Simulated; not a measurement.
## Band-structure calculation of B6I

System: B6I (P-3m1, 7 atoms in the cell).
Method: DFT PBE, scalar-relativistic, plane waves, PAW, no spin polarisation.

The structure was made by a generator, so it may or may not be a known phase. Figures and captions count atoms from 1; the log counts them from 0 in places.

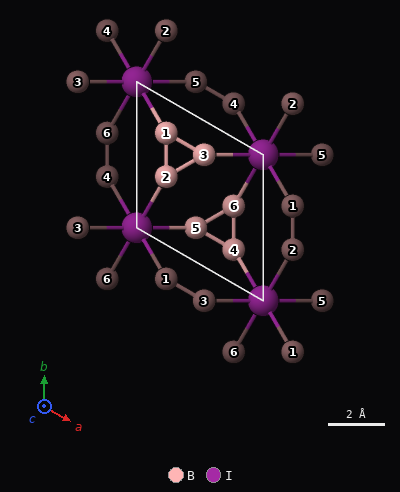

The structure as given in the input (ball-and-stick view of the cell of the calculation, along the c axis; neighbours outside the cell are drawn fainter; atoms are numbered from 1 in the order of the input). An atom can appear more than once, as a periodic image.

## Input file
```yaml
crystal:
  lattice:
    - [5.2318528379, 0.0, 0.0]
    - [-2.615926419, 4.5309174665, 0.0]
    - [0.0, 0.0, 6.3709367239]
  atoms:
    - { symbol: B, position: [0.2334740893, 0.7665259107, 0.6759624232] }
    - { symbol: B, position: [0.2334740893, 0.4669481786, 0.6759624232] }
    - { symbol: B, position: [0.5330518214, 0.7665259107, 0.6759624232] }
    - { symbol: B, position: [0.7665259107, 0.2334740893, 0.3240375768] }
    - { symbol: B, position: [0.4669481786, 0.2334740893, 0.3240375768] }
    - { symbol: B, position: [0.7665259107, 0.5330518214, 0.3240375768] }
    - { symbol: I, position: [0.0, 0.0, 0.5] }
basis:
  ecutwfc: 420
kpoints:
  mp_grid: { grid: [12, 12, 6] }
  band_path:
    path:
      - [[0.0, 0.0, 0.0], [0.5, 0.0, 0.0], [0.33333333, 0.33333333, 0.0], [0.0, 0.0, 0.0], [0.0, 0.0, 0.5], [0.5, 0.0, 0.5], [0.33333333, 0.33333333, 0.5], [0.0, 0.0, 0.5]]
      - [[0.5, 0.0, 0.5], [0.5, 0.0, 0.0]]
      - [[0.33333333, 0.33333333, 0.5], [0.33333333, 0.33333333, 0.0]]
    npoints: 14
hamiltonian:
  xc: pbe
scf:
  occupations: { method: gaussian, width: 0.1 }
  n_extra_bands: 17
output:
  forces: true
  stress: true
  eigenvalues: true
  populations: true
  dos: { projected: true, de: 0.02, nscf_kmesh: { grid: [15, 15, 8] } }
  bader: true
  write_density: true
  write_potential: true
  elf: true
  volumetric_format: npy
```

Run on 1 thread of INTEL XEON PLATINUM @ 2.30GHz (Emerald Rapids), 24 GiB of memory available, shared host.

Run as:
```bash
dft run input.yaml --threads 1 --pin off --max-ram 2560MiB --backend cpu --events-out ev --progress --plain --runs-dir out
```

## What the program printed
```
scf.n_extra_bands = 17 over 18 filled bands (N_el = 35.0): the run solves 35 bands
Engine: dft, x86_64-unknown-linux-gnu
Pseudopotentials: kind: paw
Pseudopotential: B, paw, valence charge 3, recommended cutoff 420 eV (normal), B.paw
Pseudopotential: I, paw, valence charge 17, recommended cutoff 420 eV (normal), I.paw
Functional definition: PBE
  parameter kappa = 0.804
  parameter beta = 0.06672455060314922
  exchange = pbe_x(kappa = kappa, mu = beta*pi^2/3)
  correlation = pbe_c(beta = beta)
Crystal: 7 atoms, lattice volume = 151.024 Å³
Basis set: ecut = 420 eV, 2979 PW (Γ), exchange–correlation on 72×72×90 points (8 copies of the dense FFT grid, shifted against one another)
Bands: 35, of which v1, the nominal top of the filled ones, is band 18 counted from 1 (17 counted from 0)
Symmetry: 12 space group operations
Space group: P-3m1 (ITA 164), of the structure as read, at distance tolerance 5.3e-5 Å
k-points: 100 of 864
Non-local potential: B, projectors of the file, l = 0: 2, l = 1: 2, l = 2: 1
Non-local potential: I, projectors of the file, l = 0: 2, l = 1: 2, l = 2: 2, l = 3: 2
PAW form: soft (Blöchl's): semilocal exchange-correlation on the pseudo side does not see the compensation charge
PAW one-centre angular grid: B, 110 points (default); XC on 64 Gauss nodes
PAW one-centre angular grid: I, 590 points (default); XC on 64 Gauss nodes
Initial density: superposition of atomic densities (neutral atoms: chi_scale 0, normalization atom), corrected by the library's trained network
Initial wavefunctions: pseudopotential atomic-orbital guess
Functional: x = pbe(κ = 0.804, μ = 0.2195149727645171), c = pbe(β = 0.06672455060314922)
SCF iter   1: F=—  HF=-8434.934585 eV  |F-HF|=—  |Δ(HF+E_count)|=         —  Δρ=1.16e-2  dr2=3.47e-1  ethr=1.77e-3  ⟨swp⟩=6.6  Hψ=19542  notcnv=0  defer=353
preconditioner: auto → LDOS  [metal: Δε(μ)=0.019 eV  Ē_g=11.492 eV  σ=0.100 eV  W_gap=0.11  n_scr=22 (ndim 8)  ℏωp=15.1 eV  f_vac=0.222  D(μ)=1.38/eV (n_scr^D=2)  β→1.0]
SCF iter   2: F=—  HF=-8434.872251 eV  |F-HF|=—  |Δ(HF+E_count)|=   6.23e-2  Δρ=6.23e-3  dr2=1.40e-1  ethr=9.92e-4  ⟨swp⟩=3.0  Hψ=6484  notcnv=0  defer=925
SCF iter   3: F=—  HF=-8434.834586 eV  |F-HF|=—  |Δ(HF+E_count)|=   3.77e-2  Δρ=7.24e-4  dr2=1.42e-3  ethr=3.99e-4  ⟨swp⟩=2.0  Hψ=4082  notcnv=0  defer=925
SCF iter   4: F=—  HF=-8434.834590 eV  |F-HF|=—  |Δ(HF+E_count)|=   4.10e-6  Δρ=1.72e-4  dr2=9.58e-5  ethr=4.04e-6  ⟨swp⟩=2.4  Hψ=5558  notcnv=0  defer=923
SCF iter   5: F=—  HF=-8434.834575 eV  |F-HF|=—  |Δ(HF+E_count)|=   1.43e-5  Δρ=5.79e-5  dr2=3.91e-6  ethr=2.74e-7  ⟨swp⟩=2.0  Hψ=3615  notcnv=0  defer=923
SCF iter   6: F=—  HF=-8434.834580 eV  |F-HF|=—  |Δ(HF+E_count)|=   4.54e-6  Δρ=1.08e-5  dr2=1.34e-7  ethr=1.12e-8  ⟨swp⟩=2.0  Hψ=3522  notcnv=0  defer=923
SCF iter   7: F=-8434.834580 eV  HF=-8434.834580 eV  |F-HF|=2.48e-9  |Δ(HF+E_count)|=   2.15e-7  Δρ=1.66e-6  dr2=3.53e-9  ethr=2.86e-10  ⟨swp⟩=17.4  Hψ=27943  notcnv=0
SCF 1 converged in 7 iterations: F = -8434.834580 eV  dr2 = 3.53e-9
  greatest PAW one-centre occupation: 0.999 electrons in one spin orbital (limit 2), on the I atom at site 6 (counted from 0), in its partial waves of l = 2
```

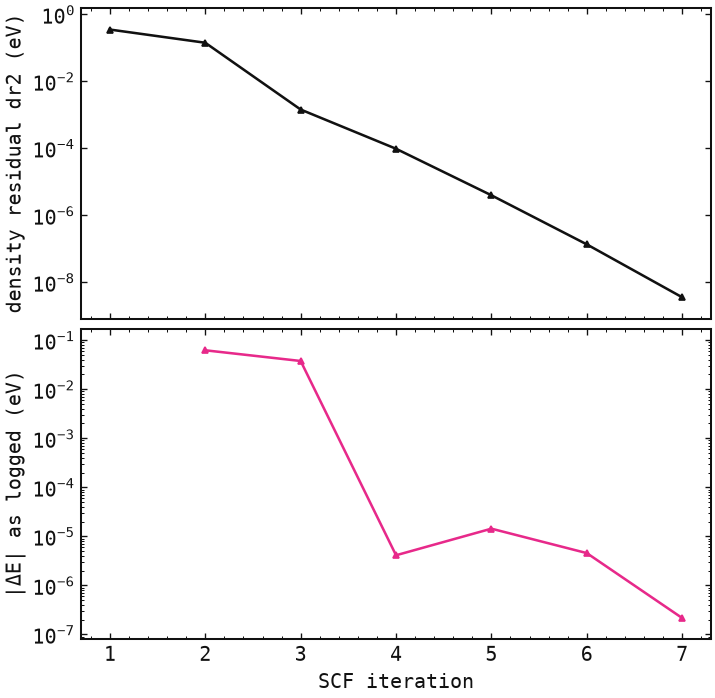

Convergence of the self-consistent field: density residual dr2 and size of the energy change against the SCF iteration. The residual falls at every step.

```
NSCF: frozen V_eff on 129 k-points
NSCF: frozen V_eff on 192 k-points
SCF converged after 7 iterations
Free energy (F): -8434.834580 eV
Harris-Foulkes:  -8434.834580 eV  (|F-HF|=2.48e-9)
Internal energy: -8434.827510 eV  (E = F + TS)
E sigma→0 (E₀):  -8434.831045 eV
Entropy (-TS):   -0.007070 eV (-1.010 meV/atom)
Fermi energy:    2.034494 eV
--- Per-component energies (eV) ---
  E_band       = -541.459913
  E_kinetic    = 453.844986
  E_local      = -3527.332498  (includes V_loc(G=0)·N_el)
  E_nonlocal   = -10.707757
  E_hartree    = 1658.164260
  E_xc         = -308.166325
  E_vxc        = -340.360146  (∫ρ·V_xc dr)
  E_paw        = -5288.482230  (= ΣΔE_a)
  E_vpaw       = -433.232063  (= ΣTr[D̂ρ^β])
  E_aug_tail   = -0.000020  (compensation charges beyond the density's cutoff)
  E_ewald      = -1412.147925
  E_smearing   = -0.007070  (= −TS)
  E_closure    = -0.000000  (closes the sum)
  Σ components = -8434.834580   (vs F -8434.834580, Δ=0.00e0)
--- Forces (eV/Å), atoms counted from 1 ---
  atom   1  B      0.00064874    -0.00037455    -0.00002178
  atom   2  B     -0.00000000     0.00074910    -0.00002178
  atom   3  B     -0.00064874    -0.00037455    -0.00002178
  atom   4  B     -0.00064874     0.00037455     0.00002178
  atom   5  B      0.00064874     0.00037455     0.00002178
  atom   6  B      0.00000000    -0.00074910     0.00002178
  atom   7  I     -0.00000000     0.00000000     0.00000000
  max |Σ_I F_I| component: 5.70e-18 eV/Å
--- Stress (GPa, compression-positive) ---
        0.009250      -0.000000       0.000000
        0.000000       0.009250      -0.000000
        0.000000      -0.000000       0.038760
  P = ⅓ Tr σ = 0.0191 GPa (0.191 kbar)
--- Band table (eV; the first three rows and the last of 100) ---
  k-point 0: bands = ["-45.6984", "-45.6984", "-45.6807", "-45.6765", "-45.6765", "-13.6253", "-8.0043", "-7.9000", "-4.7629", "-4.7629", "-3.8797", "-1.7378", "-1.7378", "-0.1144", "0.6819", "0.6819", "1.3149", "2.1223", "2.6260", "2.6260", "5.8786", "6.0179", "6.0179", "6.3572", "6.3572", "8.8724", "9.6803", "9.8093", "10.1060", "10.1060", "11.1141", "11.9533", "11.9533", "12.7599", "12.7599"]
  k-point 1: bands = ["-45.6984", "-45.6984", "-45.6808", "-45.6765", "-45.6765", "-13.6248", "-8.0001", "-7.9071", "-4.7617", "-4.7617", "-3.8903", "-1.7324", "-1.7324", "-0.0448", "0.6626", "0.6626", "1.2034", "2.2213", "2.6015", "2.6015", "5.8256", "6.0895", "6.0895", "6.3901", "6.3901", "8.8021", "9.8581", "9.9095", "10.0561", "10.0561", "11.1189", "12.0627", "12.0627", "12.1717", "12.8446"]
  k-point 2: bands = ["-45.6984", "-45.6984", "-45.6808", "-45.6765", "-45.6765", "-13.6237", "-7.9894", "-7.9237", "-4.7594", "-4.7594", "-3.9110", "-1.7214", "-1.7214", "0.1203", "0.6245", "0.6245", "0.9873", "2.3927", "2.5541", "2.5541", "5.7092", "6.2490", "6.2490", "6.4416", "6.4416", "8.7088", "9.9590", "9.9590", "9.9928", "10.2699", "11.1286", "11.6621", "12.3447", "12.3447", "13.0673"]
  k-point 99: bands = ["-45.6984", "-45.6984", "-45.6807", "-45.6765", "-45.6765", "-13.4663", "-8.3091", "-8.3091", "-4.8593", "-4.8593", "-4.2840", "-0.7830", "-0.1959", "-0.1959", "0.8441", "0.8441", "1.1286", "2.1604", "2.1604", "4.1516", "5.6979", "5.8847", "5.8847", "5.9992", "7.2849", "7.2849", "7.3615", "8.8570", "8.8570", "10.6876", "10.6876", "11.2577", "11.2577", "11.6091", "12.1057"]
--- Löwdin populations: 7 sites ---
  site symbol       q [e]
     0      B      3.1707
     1      B      3.1707
     2      B      3.1707
     3      B      3.1707
     4      B      3.1707
     5      B      3.1707
     6      I     15.6164
  spilling = 0.010262 (of n_electrons = 35.000000)
--- Bader charges: 7 sites ---
  site symbol  charge [e]  shift [e]
     0      B     -0.0293     0.0007
     1      B     -0.0295     0.0005
     2      B     -0.0295     0.0005
     3      B     -0.0293     0.0007
     4      B     -0.0295     0.0005
     5      B     -0.0295     0.0005
     6      I      0.1764     0.0035
  estimated error of the sums over rays = 1.2e-4 e
```

## File bader_charges.tsv
```
# site	symbol	x_ang	y_ang	z_ang	partial_charge_e	electrons	volume_ang3	relative_density_drop	shared_charge_e	partial_wave_shift_e
# quadrature_error_electrons = 1.2e-4
0	B	-0.7837	3.4731	4.3065	-0.02925	5.02925	17.66	-	-0.02925	0.00067
1	B	0.0000	2.1157	4.3065	-0.02947	5.02947	17.66	-	-0.02947	0.00053
2	B	0.7837	3.4731	4.3065	-0.02947	5.02947	17.66	-	-0.02947	0.00053
3	B	3.3996	1.0579	2.0644	-0.02925	5.02925	17.66	-	-0.02925	0.00067
4	B	1.8323	1.0579	2.0644	-0.02947	5.02947	17.66	-	-0.02947	0.00053
5	B	2.6159	2.4152	2.0644	-0.02948	5.02948	17.66	-	-0.02948	0.00053
6	I	0.0000	0.0000	3.1855	0.17640	52.82360	27.26	-	0.17640	0.00346
```

## File populations.tsv
```
# site	symbol	l	j	q
# orbitals = lowdin
# n_electrons = 35.000000
# spilling = 0.010262
0	B	0_2S	-	0.920890
0	B	1_2P	-	2.249844
1	B	0_2S	-	0.920890
1	B	1_2P	-	2.249844
2	B	0_2S	-	0.920890
2	B	1_2P	-	2.249844
3	B	0_2S	-	0.920890
3	B	1_2P	-	2.249844
4	B	0_2S	-	0.920890
4	B	1_2P	-	2.249844
5	B	0_2S	-	0.920890
5	B	1_2P	-	2.249844
6	I	0_5S	-	1.684654
6	I	1_5P	-	3.935711
6	I	2_4D	-	9.996065
```

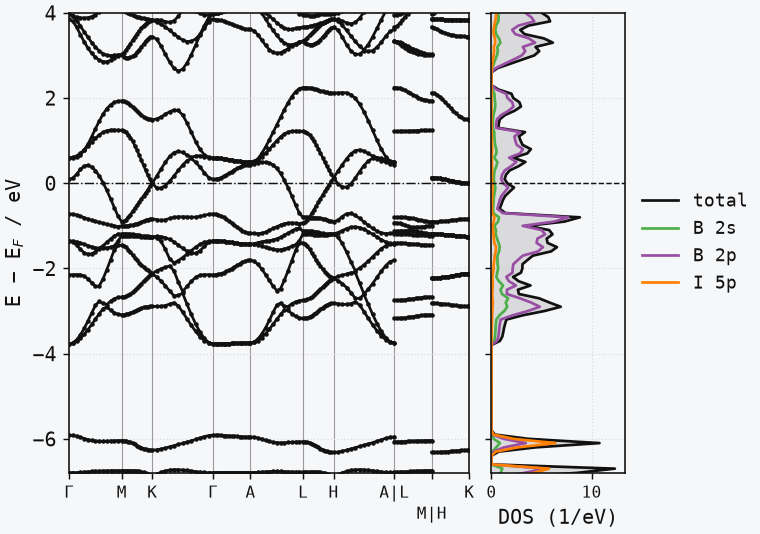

Band structure along Γ–M–K–Γ–A–L–H–A|L–M|H–K and density of states (projected on Löwdin-orthogonalised atomic shells), with energies from the Fermi level. Bands cross the Fermi level: a metal at this level of theory.

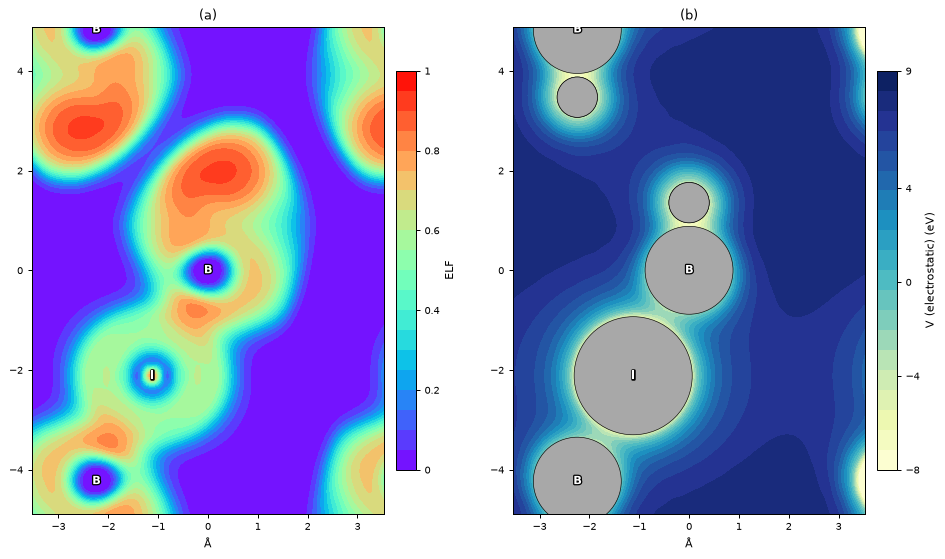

(a) electron localisation function; (b) electrostatic potential (local pseudopotential plus Hartree) felt by an electron on the (110) plane of the conventional cell. Grey discs, where drawn, cover atomic cores. Atoms in the plane: B and I. Outside the cores the potential energy rises away from the atoms and is highest about 2.2 Å from the nearest atoms; outside the discs it spans about 15 eV, and its zero is arbitrary. Core electrons are frozen (PAW), so the fields are smoothed inside the atomic spheres.

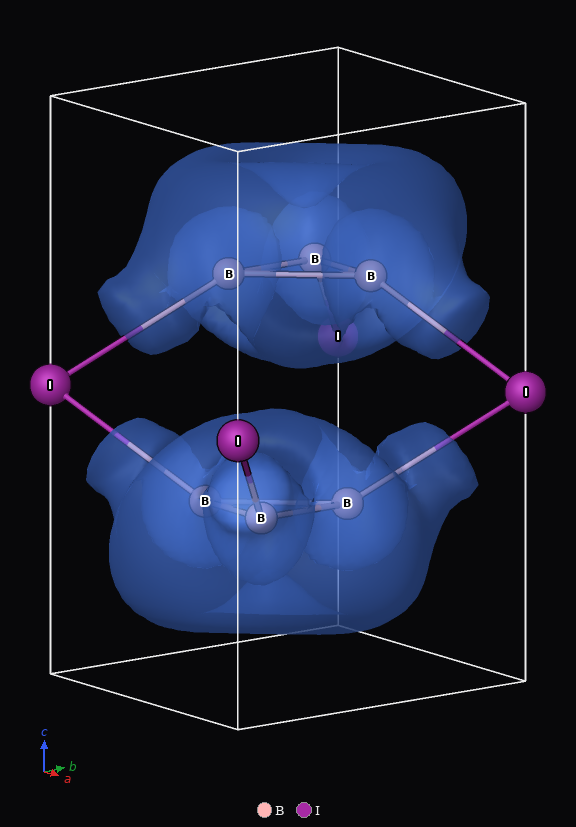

Isosurface of the electron localisation function at 0.65 (blue), seen slightly off an axis. Core shells and regions of very low density are left out. Sticks mark near contacts. The outline is the cell set on symmetry axes. Profiles from the grid: B–B (1.57 Å): the ELF peaks at about 0.80 between the atoms (a shared electron pair).

## Key numbers

| quantity | value |
| --- | --- |
| outcome | converged |
| space group (tolerance 0.01 Å) | P-3m1 (164) |
| electrons treated | 35 |
| free energy | −8434.8346 eV |
| Fermi energy | 2.034 eV |
| gap on the k-point mesh | none (metallic) |
| pressure | 0.02 GPa |
| largest force (length of the vector) | 0.001 eV/Å |
| wall time | 1.7 min |
| peak memory | 0.89 GiB |

The cell holds an odd number of electrons but the run has no spin polarisation, so a band is left half filled.
